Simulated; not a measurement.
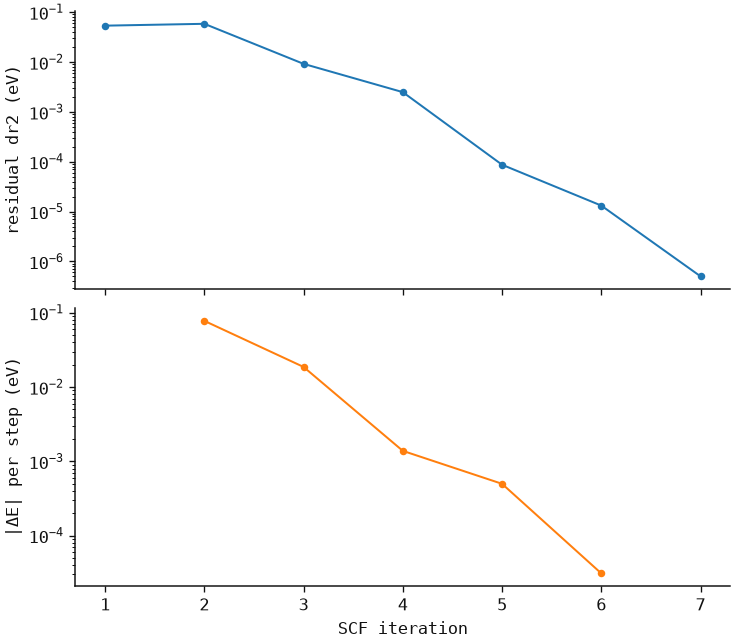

The plot shows the SCF iterations of a calculation: density residual dr2, step-to-step change of the Harris–Foulkes energy. Energy differences below 3 × 10⁻⁶ eV aren't drawn. The starting density is a sum of atomic densities corrected by a trained network.

Program: an electronic-structure code.

```
crystal:
  lattice:
    - [2.1714381663, 1.2536804098, 17.6866165828]
    - [-2.1714381663, 1.2536804098, 17.6866165828]
    - [0.0, -2.5073608197, 17.6866165828]
  atoms:
    - { symbol: Cd, position: [0.4002093489, 0.4002093489, 0.4002093489] }
    - { symbol: Hg, position: [0.0002689083, 0.0002689083, 0.0002689083] }
    - { symbol: Hg, position: [0.600146187, 0.600146187, 0.600146187] }
    - { symbol: Hg, position: [0.1999278582, 0.1999278582, 0.1999278582] }
    - { symbol: Hg, position: [0.7996688264, 0.7996688264, 0.7996688264] }
    - { symbol: Se, position: [0.950188772, 0.950188772, 0.950188772] }
    - { symbol: Se, position: [0.5500090771, 0.5500090771, 0.5500090771] }
    - { symbol: Se, position: [0.1497997937, 0.1497997937, 0.1497997937] }
    - { symbol: Se, position: [0.7494396375, 0.7494396375, 0.7494396375] }
    - { symbol: Se, position: [0.3503415908, 0.3503415908, 0.3503415908] }
kpoints:
  mp_grid: { grid: [8, 8, 8] }
  band_path:
    path:
      - [0.0, 0.0, 0.0]
      - [-0.5, -0.5, -0.5]
      - [-0.5, -0.1700162663, -0.8299837337]
      - [-0.1700162663, 0.1700162663, -0.5]
      - [0.0, 0.0, -0.5]
      - [0.0, 0.3350081331, -0.3350081331]
      - [-0.3350081331, 0.0, -0.6649918669]
      - [-0.5, 0.0, -0.5]
    npoints: 1
hamiltonian:
  xc: r2scan
  dispersion: rvv10
scf:
  occupations: { method: fermi_dirac, width: 0.03 }
  n_extra_bands: 6
output:
  forces: true
  stress: true
  eigenvalues: true
  write_density: true
  write_potential: true
  elf: true
  volumetric_format: npy
```

Command:
```bash
dft run input.yaml --threads 4 --pin off --max-ram 4608MiB --backend cpu --events-out ev --progress --plain --runs-dir out
```

Question: How did this run end?

Answer: It did not finish: the time limit cut it off after 7 iterations. The residual is still falling at the last step (down to 5 × 10⁻⁷). From the first spectrum the program read the system as an insulator and chose the LDOS preconditioner.

Question: Read the residual at the first and at the last step drawn.

Answer: It starts near 0.05 and ends near 5 × 10⁻⁷ eV.

Time and hardware: the r2SCAN+rVV10 single point behind this (10 atoms in its input) was stopped at its time limit after 3.3 min of wall time on 4 threads of AMD EPYC (Zen 3), with a peak memory of 2.7 GiB. The host was shared, and the program was a development build.
